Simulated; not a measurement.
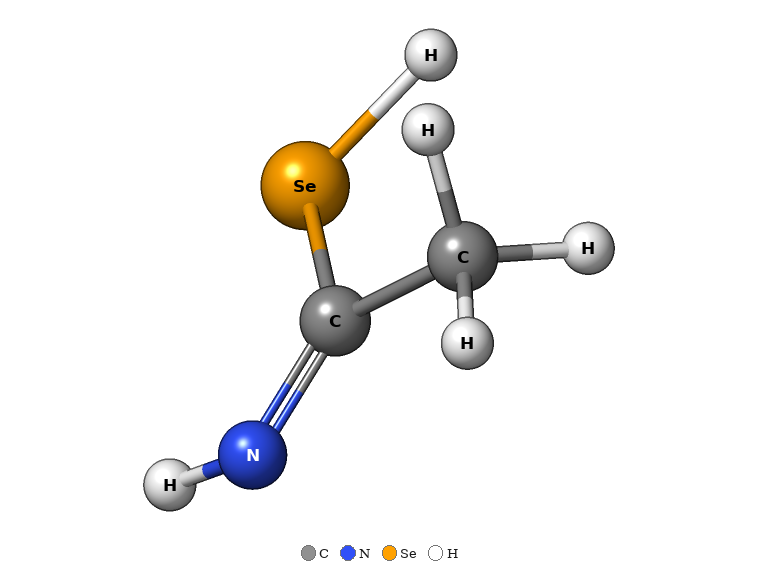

Sticks follow a distance rule. Harmonic vibrations computed with RKS PBE0-D4/def2-TZVP at a stationary point of the same level.

### How many imaginary frequencies does it have?

A minimum: no imaginary frequency, and the lowest mode lies at 160 cm⁻¹.

### List the wavenumbers.

21 modes: 160, 178, 293, 345, 477, 580, 768, 863, 986, 1065, 1069, 1268, 1391, 1463, 1467, 1732, 2449, 3058, 3129, 3162, 3496 cm⁻¹.

The PBE0-D4/def2-TZVP vibrational analysis behind this (9 atoms in its input) took 84 s of wall time on 4 threads of Arm Neoverse V2. The host was shared, and the program was a development build.
